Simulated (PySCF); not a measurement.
## Spin–spin coupling calculation of C$_{3}$H$_{12}$N$_{2}$Si

C$_{3}$H$_{12}$N$_{2}$Si, computed with PBE0/aug-cc-pVDZ indirect spin-spin coupling, non-relativistic, gas phase (PySCF 2.14.0).

The run did not end well. The geometry comes from this level: GFN2-xTB.

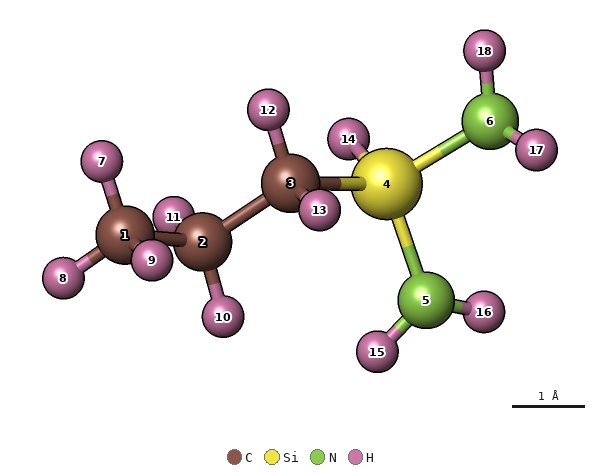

Figure 1. The input geometry (ball-and-stick view, seen at a tilt; atoms are numbered from 1 in the order of the input). Bond lengths as drawn: C–C 1.52 to 1.53 Å, C–H 1.09 Å, C–Si 1.91 Å, H–N 1.01 Å, H–Si 1.47 Å and N–Si 1.73 Å.

### Input file
```
{"job": {"kind": "j", "xc": "PBE0", "basis": "aug-cc-pVDZ", "scf": {"max_cycle": 8, "diis": false}}, "charge": 0, "multiplicity": 1}
C      2.760784    -0.302238    -0.151944
C      1.366587     0.199904    -0.511054
C      0.273917    -0.538962     0.254969
Si    -1.491539    -0.013688    -0.232513
N     -1.654629     1.644863     0.218970
N     -2.799752    -0.774290     0.602559
H      2.859027    -1.358742    -0.394763
H      3.523439     0.247902    -0.699933
H      2.947182    -0.177816     0.913120
H      1.302777     1.267478    -0.289369
H      1.205766     0.077045    -1.584758
H      0.391102    -1.610623     0.079089
H      0.432955    -0.385566     1.324288
H     -1.724538    -0.352613    -1.646764
H     -0.974055     2.298831    -0.130964
H     -2.575356     2.047912     0.151568
H     -2.971294    -0.488369     1.553012
H     -2.881131    -1.774711     0.532829
```

The first line tells a small driver script what to run in PySCF; the rest is the geometry in Å.

Machine: 1 CPU thread, shared host.

Launched with:
```bash
OMP_NUM_THREADS=1 python <driver script> task.json out
```

### The program's output
```
final grid: 132000 points
cycle   1  E = -520.1340601654  dE =  4.161e-01  |g| = 6.359e-01  |ddm| = 9.741e+00
cycle   2  E = -520.0689700021  dE =  6.509e-02  |g| = 8.275e-01  |ddm| = 2.572e+00
cycle   3  E = -519.9564328375  dE =  1.125e-01  |g| = 1.121e+00  |ddm| = 3.258e+00
cycle   4  E = -519.6493977224  dE =  3.070e-01  |g| = 1.541e+00  |ddm| = 4.578e+00
cycle   5  E = -519.2614195423  dE =  3.880e-01  |g| = 2.137e+00  |ddm| = 6.022e+00
cycle   6  E = -516.0432345725  dE =  3.218e+00  |g| = 3.282e+00  |ddm| = 7.597e+01
cycle   7  E = -491.8048421445  dE =  2.424e+01  |g| = 8.162e+00  |ddm| = 7.672e+01
cycle   8  E = -389.6396692499  dE =  1.022e+02  |g| = 1.469e+01  |ddm| = 8.415e+01
SCF not converged, last energy = -389.6396692499
```

### Outcome

| quantity | value |
| --- | --- |
| outcome | not converged |
| total energy | −389.639669 hartree |
| HOMO | −28.87 eV |
| LUMO | −27.12 eV |
| dipole moment | 466.77 D |
| wall time | 28 s |
| peak memory | 0.84 GiB |

### What went wrong

Some settings of this run were drawn to be unusual or wrong. The run did not converge. At least one of its steps failed, so the values that rest on that step are not results.

Hardware used: one thread of Arm Neoverse N1. The machine was shared with other jobs.
